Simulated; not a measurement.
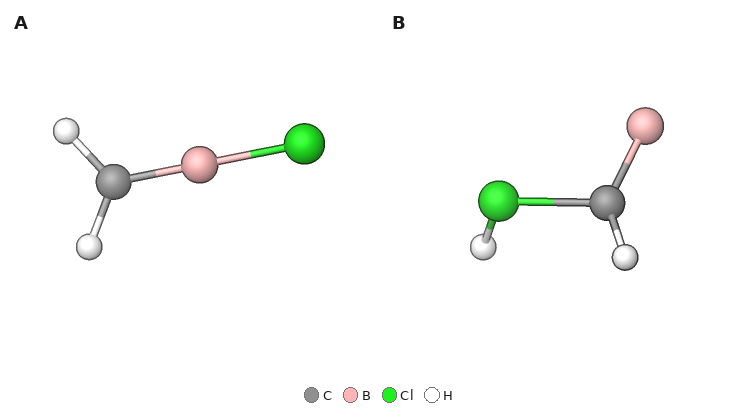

2 stationary structures of one formula. Geometries: PBE0-D4/def2-TZVP. Electronic energies: RHF-CCSD(T) (frozen core)/def2-TZVPP, without zero-point energy. No frequency run is at hand to confirm each as a minimum.

Which structure is the most stable?

Answer. A is lowest; B lies 564.2 kJ/mol above it (C1).

Give E(B) − E(A) in kJ/mol at these levels too: r2SCAN-D4/def2-TZVPP; PBE0-D4/def2-TZVP; PBE-D4/def2-TZVPP; ωB97M-V/def2-TZVPP; B3LYP-D4/def2-TZVPP; PBE0-D4/def2-TZVPP; RHF-CCSD(T) (frozen core)/def2-TZVPP.

| level | E(B) − E(A) (kJ/mol) |
| --- | --- |
| r2SCAN-D4/def2-TZVPP | +579.5 |
| PBE0-D4/def2-TZVP | +573.4 |
| PBE-D4/def2-TZVPP | +561.3 |
| ωB97M-V/def2-TZVPP | +567.3 |
| B3LYP-D4/def2-TZVPP | +573.2 |
| PBE0-D4/def2-TZVPP | +572.1 |
| RHF-CCSD(T) (frozen core)/def2-TZVPP | +564.2 |

Cost: 14 timed runs behind this (inputs of 5 atoms) took 1.4 s to 2.2 min of wall time each (median 3.2 s), on 2 threads of Arm Neoverse N1. The hosts were shared, so the times are rough. The program was a development build.
